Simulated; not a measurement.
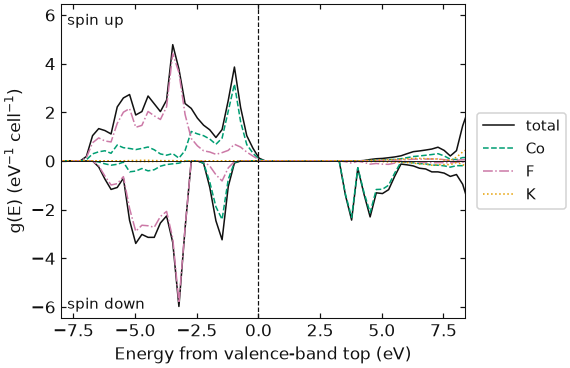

Density of states of KCoF$_{3}$, space group P1, 5 atoms in the cell. Level of theory: DFT with r2SCAN, PAW plane waves, U = 3.9 eV, J = 0.73 eV on Co d, spin-polarised, 5×5×4 k mesh, Fermi-Dirac smearing of 0.1 eV. Energies are counted from the top of the valence band. The partial curves are projected on Löwdin-orthogonalised atomic shells. Spin-down states are drawn negative.

There is a gap; over the k points computed it is 3.38 eV. By projected weight, the top eV of the valence band is Co (75 %) and F (25 %); the bottom eV of the conduction band is Co almost alone. The upper group of valence states starts about 7.0 eV under the valence-band top, with a gap beneath it; it holds about 25 electrons a cell. The two spin channels differ: the cell has a net moment of 3.0 μB, with spin up in the majority.

Gaps of Fe, Co and Ni magnets come out somewhat low on these PAW datasets. This magnetic state lies 86 meV an atom above the lowest one found.

The run behind this (5 atoms in its input) needed 39 s of wall time on one thread (processor not recorded). The program was a development build.
